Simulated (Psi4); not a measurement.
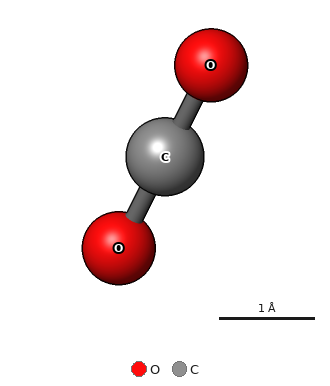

Fig. 1: The input geometry (ball-and-stick view, seen at an oblique angle). Bond lengths as drawn: C–O 1.16 Å.

# Run report: CO$_{2}$, excited-state calculation

- system: CO$_{2}$, SMILES O=C=O
- method: TDDFT (PBE0)/cc-pVTZ, RKS (Psi4 1.11)

The geometry comes from this level: PBE0-D4/def2-TZVP.

Input (job.inp):
```python
memory 1.6 GB

molecule system {
  O      0.371620    -1.091900     0.088230
  C      0.000120     0.000050     0.000070
  O     -0.371750     1.091850    -0.088290
  symmetry c1
}

set basis cc-pVTZ
set puream true
set scf_type pk
set dft_radial_points 99
set dft_spherical_points 590
set save_jk true

from psi4.driver.procrouting.response.scf_response import tdscf_excitations
result, w = energy('pbe0', return_wfn=True)
states = tdscf_excitations(w, states=1, tda=False)
```

Machine: 1 thread of Intel Xeon @ 2.70GHz, 189 GiB of memory available, shared host.

Launch command:
```bash
psi4 -n 1 job.inp job.out
```

What the program printed:
```
Psi4 1.11 release

   => Loading Basis Set <=

    Name: CC-PVTZ
    Role: ORBITAL
    Keyword: BASIS

         ---------------------------------------------------------
                                   SCF
                              RKS Reference
                        1 Threads,   1525 MiB Core
         ---------------------------------------------------------

  ==> Geometry <==

    Molecular point group: c1
    Full point group: Cs

    Geometry (in Angstrom), charge = 0, multiplicity = 1:

       Center              X                  Y                   Z               Mass
    ------------   -----------------  -----------------  -----------------  -----------------
         O            0.371593221477    -1.095468580787     0.000000000000    15.994914619570
         C            0.000152866539     0.000054719205     0.000000000000    12.000000000000
         O           -0.371707907833     1.095427528335    -0.000000000000    15.994914619570

  Running in c1 symmetry.

  Rotational constants: A = 38762430.68231  B =      0.39381  C =      0.39381 [cm^-1]
  Rotational constants: A = 1162068437230.39844  B =  11806.10880  C =  11806.10868 [MHz]
  Nuclear repulsion =   58.554711849314685

  Charge       = 0
  Multiplicity = 1
  Electrons    = 22
  Nalpha       = 11
  Nbeta        = 11

  ==> Algorithm <==

  SCF Algorithm Type is PK.
  DIIS enabled.
  MOM disabled.
  Fractional occupation disabled.
  Guess Type is SAD.
  Energy threshold   = 1.00e-06
  Density threshold  = 1.00e-06
  Integral threshold = 1.00e-12

  ==> Primary Basis <==

  Basis Set: CC-PVTZ
    Blend: CC-PVTZ
    Number of shells: 30
    Number of basis functions: 90
    Number of Cartesian functions: 105
    Spherical Harmonics?: true
    Max angular momentum: 3

  ==> DFT Potential <==

   => LibXC <=

    Version 7.1.2

   => Composite Functional: PBE0 <=

    PBE0 Hyb-GGA Exchange-Correlation Functional

    Deriv               =              1
    GGA                 =           TRUE
    Meta                =          FALSE

    Exchange Hybrid     =           TRUE
    MP2 Hybrid          =          FALSE

   => Exchange Functionals <=

    0.7500   Perdew, Burke & Ernzerhof

   => Exact (HF) Exchange <=

    0.2500               HF

   => Correlation Functionals <=

    1.0000   Perdew, Burke & Ernzerhof

   => LibXC Density Thresholds  <==

    XC_HYB_GGA_XC_PBEH:  1.00E-15

   => Molecular Quadrature <=

    Radial Scheme          =       TREUTLER
    Pruning Scheme         =           NONE
    Nuclear Scheme         =       TREUTLER

    Blocking Scheme        =         OCTREE
    BS radius alpha        =              1
    Pruning alpha          =              1
    Radial Points          =             99
    Spherical Points       =            590
    Total Points           =         167856
    Total Blocks           =           1294
    Max Points             =            256
    Max Functions          =             90
    Weights Tolerance      =       1.00E-15

  ==> Integral Setup <==

  Using in-core PK algorithm.
   Calculation information:
      Number of atoms:                   3
      Number of AO shells:              30
      Number of primitives:             78
      Number of atomic orbitals:       105
      Number of basis functions:        90

      Integral cutoff                 1.00e-12
      Number of threads:                 1

  Performing in-core PK
  Using 16773120 doubles for integral storage.
  We computed 108105 shell quartets total.
  Whereas there are 108345 unique shell quartets.

  ==> DiskJK: Disk-Based J/K Matrices <==

    J tasked:                  Yes
    K tasked:                  Yes
    wK tasked:                  No
    Memory [MiB]:              757
    Schwarz Cutoff:          1E-12

  Cached 100.0% of DFT collocation blocks in 0.378 [GiB].

  Minimum eigenvalue in the overlap matrix is 1.6675320655E-03.
  Reciprocal condition number of the overlap matrix is 3.7192945061E-04.
    Using symmetric orthogonalization.

  ==> Pre-Iterations <==

  SCF Guess: Superposition of Atomic Densities via on-the-fly atomic UHF (no occupation information).

   -------------------------
    Irrep   Nso     Nmo
   -------------------------
     A         90      90
   -------------------------
    Total      90      90
   -------------------------

  ==> Iterations <==

                        Total Energy        Delta E     RMS |[F,P]|

   @RKS iter SAD:  -187.99866181711658   -1.87999e+02   0.00000e+00
   @RKS iter   1:  -188.34110881594711   -3.42447e-01   6.78062e-03 DIIS/ADIIS
   @RKS iter   2:  -188.22161271354517    1.19496e-01   9.46279e-03 DIIS/ADIIS
   @RKS iter   3:  -188.45371944908260   -2.32107e-01   1.02288e-03 DIIS/ADIIS
   @RKS iter   4:  -188.45708265207651   -3.36320e-03   8.73808e-05 DIIS
   @RKS iter   5:  -188.45710551877102   -2.28667e-05   7.50601e-06 DIIS
   @RKS iter   6:  -188.45710564141163   -1.22641e-07   6.31740e-07 DIIS
  Energy and wave function converged.

  ==> Post-Iterations <==

   Electrons on quadrature grid:
      Ntotal   =   21.9999999742 ; deviation = -2.580e-08

    Orbital Energies [Eh]
    ---------------------

    Doubly Occupied:

       1A    -19.290152     2A    -19.290105     3A    -10.410555
       4A     -1.196902     5A     -1.155090     6A     -0.585840
       7A     -0.541070     8A     -0.538781     9A     -0.538781
      10A     -0.390416    11A     -0.390416

    Virtual:

      12A      0.043026    13A      0.043027    14A      0.054377
      15A      0.238719    16A      0.270714    17A      0.270714
      18A      0.358649    19A      0.518830    20A      0.556113
      21A      0.556113    22A      0.566144    23A      0.594447
      24A      0.594447    25A      0.765963    26A      0.765963
      27A      0.979817    28A      0.997193    29A      0.997195
      30A      1.086272    31A      1.249358    32A      1.388034
      33A      1.388034    34A      1.665532    35A      1.665532
      36A      1.736903    37A      1.841825    38A      1.841825
      39A      1.936216    40A      2.007078    41A      2.007078
      42A      2.142570    43A      2.142571    44A      2.469910
      45A      2.526922    46A      2.582480    47A      2.582480
      48A      2.836567    49A      2.836568    50A      2.916097
      51A      2.916097    52A      2.994555    53A      2.994555
      54A      3.460339    55A      3.460339    56A      3.570380
      57A      4.007139    58A      4.007139    59A      4.007238
      60A      4.218046    61A      4.218047    62A      4.605217
      63A      4.998596    64A      5.072703    65A      5.072703
      66A      5.143536    67A      5.143536    68A      5.199709
      69A      5.199709    70A      5.810018    71A      5.810018
      72A      5.960961    73A      6.171185    74A      6.171185
      75A      6.289630    76A      6.289630    77A      6.300060
      78A      6.300060    79A      6.541704    80A      6.541704
      81A      6.645300    82A      6.866472    83A      6.975853
      84A      6.975853    85A      7.315713    86A      7.438725
      87A      7.438725    88A      7.623072    89A     13.194856
      90A     14.553514

    Final Occupation by Irrep:
              A
    DOCC [    11 ]
    NA   [    11 ]
    NB   [    11 ]

  @RKS Final Energy:  -188.45710564141163

   => Energetics <=

    Nuclear Repulsion Energy =             58.5547118493146854
    One-Electron Energy =                -373.2578941007038225
    Two-Electron Energy =                 143.2129826643333104
    DFT Exchange-Correlation Energy =     -16.9669060543558103
    Empirical Dispersion Energy =           0.0000000000000000
    VV10 Nonlocal Energy =                  0.0000000000000000
    Total Energy =                       -188.4571056414116299

Computation Completed

Properties will be evaluated at   0.000000,   0.000000,   0.000000 [a0]

Properties computed using the SCF density matrix

 Multipole Moments:

 ------------------------------------------------------------------------------------
     Multipole            Electronic (a.u.)      Nuclear  (a.u.)        Total (a.u.)
 ------------------------------------------------------------------------------------

 L = 1.  Multiply by 2.5417464519 to convert [e a0] to [Debye]
 Dipole X            :          0.0001754           -0.0000006            0.0001748
 Dipole Y            :          0.0001934           -0.0000002            0.0001932
 Dipole Z            :          0.0000000           -0.0000000            0.0000000
 Magnitude           :                                                    0.0002606

 ------------------------------------------------------------------------------------

	total time  =          5 seconds =       0.08 minutes

******************************************************************************************
**********                               WARNING                                **********
**********       The names of excited state variables changed between 1.5       **********
**********     and 1.6. For a quick solution, remove the symmetry specifier     **********
**********   from the variable name. For full details, see 'Notes on Psivars'   **********
**********                        in the documentation.                         **********
******************************************************************************************

         ---------------------------------------------------------
                         TDSCF excitation energies
         ---------------------------------------------------------

  ==> Options <==

     Residual threshold  : 1.0000e-04
     Initial guess       : denominators
     Reference           : RHF
     Solver type         : RPA (Hamiltonian)

  ==> Requested Excitations <==

      1 singlet states with A symmetry

  ==> Seeking the lowest 1 singlet states with A symmetry

                        Generalized Hamiltonian Solver

  ==> Options <==

    Max number of iterations        = 60
    Eigenvector tolerance           = 1.0000e-04
    Max number of expansion vectors = 200

  => Iterations <=
                              Max[D[value]]     Max[|R|]   # vectors
  HamiltonianSolver iter   1:   3.31495e-01  6.56668e-02      4
  HamiltonianSolver iter   2:   1.31234e-03  7.40542e-03      6
  HamiltonianSolver iter   3:   3.79837e-06  2.02339e-03      8
  HamiltonianSolver iter   4:   7.08170e-07  3.99556e-04     10
  HamiltonianSolver iter   5:   1.46144e-08  1.46672e-04     12
  HamiltonianSolver iter   6:   2.37451e-09  2.10545e-05     14      Converged

******************************************************************************************
**********                               WARNING                                **********
**********  Length-gauge rotatory strengths are **NOT** gauge-origin invariant  **********
******************************************************************************************

                                    Excitation Energy         Total Energy        Oscillator Strength             Rotatory Strength
     #   Sym: GS->ES (Trans)        au              eV              au          au (length)    au (velocity)    au (length)    au (velocity)
    ---- -------------------- --------------- --------------- --------------- --------------- --------------- --------------- ---------------
     1        A->A (1 A)       0.33018         8.98461        -188.12693       0.0000          0.0000          0.0000         -0.0000

Contributing excitations and de-excitations
Only contributions with abs(coeff) > 1.00e-01 will be printed:

Excited State    1 (1 A):   0.33018 au   138.00 nm f = 0.0000
  Sums of squares: Xssq =  1.001369e+00; Yssq =  1.369202e-03; Xssq - Yssq =  1.000000e+00
     10a  ->  12a     0.706949 (49.978%)
     11a  ->  13a    -0.706945 (49.977%)

******************************************************************************************
**********                               WARNING                                **********
**********       The names of excited state variables changed between 1.5       **********
**********     and 1.6. For a quick solution, remove the symmetry specifier     **********
**********   from the variable name. For full details, see 'Notes on Psivars'   **********
**********                        in the documentation.                         **********
******************************************************************************************

    Psi4 run time: 0:00:14.05
```

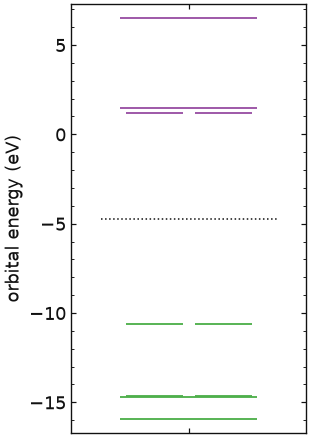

Fig. 2: Orbital energies near the frontier; the dotted line parts filled from empty levels, and levels within 0.02 eV of each other stand side by side. Highest filled −10.62 eV, lowest empty 1.17 eV, 11.79 eV apart.

Key numbers:

```csv
quantity,value
outcome,converged
total energy,−188.457106 hartree
basis functions,90
HOMO,−10.62 eV
LUMO,1.17 eV
dipole moment,0.00 D
lowest excitation,8.98 eV
wall time,16 s
peak memory,0.75 GiB
```
